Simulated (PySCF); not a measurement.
**C₄H₁₀OSi (SMILES C=CCCO[SiH3]): density, localisation and related maps**

```xyz
16

C     2.7708   -0.8044    0.2935
C     1.5515   -0.6980   -0.1979
C     0.9403    0.5791   -0.6794
C    -0.3610    0.8817    0.0689
O    -1.3237   -0.0795   -0.2431
Si   -2.8254   -0.2670    0.3268
H     3.4267    0.0479    0.3703
H     3.1704   -1.7449    0.6320
H     0.9038   -1.5610   -0.2660
H     1.6320    1.4117   -0.5403
H     0.7039    0.4880   -1.7431
H    -0.7296    1.8754   -0.2167
H    -0.1742    0.8873    1.1504
H    -3.6541    0.9108    0.0467
H    -2.8264   -0.4754    1.7788
H    -3.2127   -1.4427   -0.4334
```

Geometry: GFN2-xTB.

These are results of PBE0/pcSseg-1, SCF density, gas phase, non-relativistic in PySCF 2.14.0, not measurements.

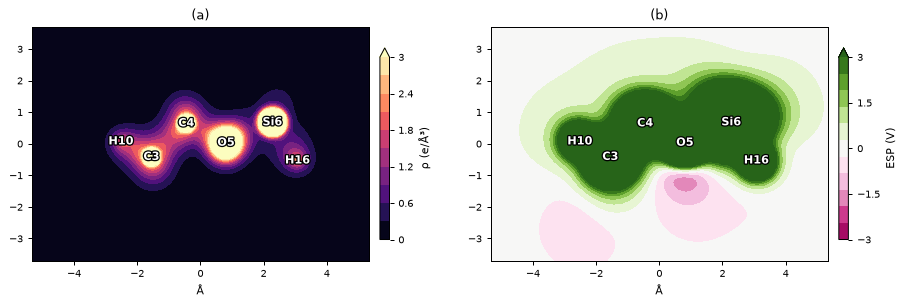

Figure 1. (a) total electron density; (b) electrostatic potential on the plane of atoms C3, C4 and O5.

Question: Interpret the plot.

Answer:
- The section cuts through C, O, Si and H sites.
- C–O (1.40 Å): ρ is about 2.1 e/Å³ halfway, with its minimum of 1.8 e/Å³ about 0.5 Å from C.
- Si–O (1.62 Å): ρ at the midpoint is about 1.2 e/Å³.
- C–H (1.09 Å): ρ at the midpoint is about 2 e/Å³.
- Si–H (1.45 Å): ρ at the midpoint is about 0.83 e/Å³.
- In this plane, outside the dense part of the molecule, the potential is most negative (−1.7 V) near O5.

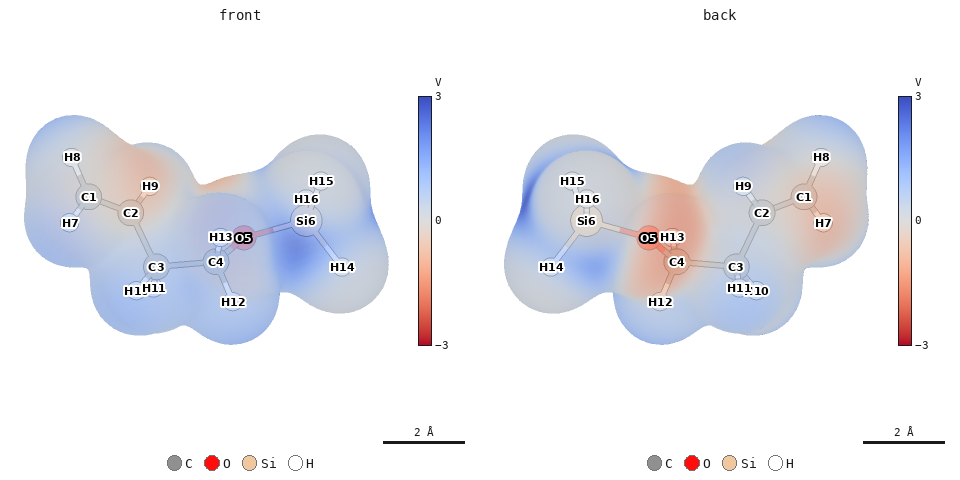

Figure 2. The molecular electrostatic potential painted on the density surface at 0.004 e/bohr³, seen from the front and from behind; red is negative and blue positive.

Question: Which sites attract a positive test charge, and which a negative one?

Answer: A positive charge is drawn to the negative regions and a negative charge to the positive ones. The most negative region (about −1.4 V, or −32 kcal/mol for a unit charge) lies over O5, the most positive (about +2.3 V, or +53 kcal/mol for a unit charge) over Si6. O5 is a likely acceptor of a hydrogen bond.

Question: How polar is the molecule by this calculation?

Answer: Its dipole moment is 1.07 D.

Timing: the PBE0/pcSseg-1 NMR shielding run behind this (16 atoms in its input) needed 23 s (wall time) on one thread of Arm Neoverse V1, with a peak memory of 0.72 GiB. The host was shared with other jobs.
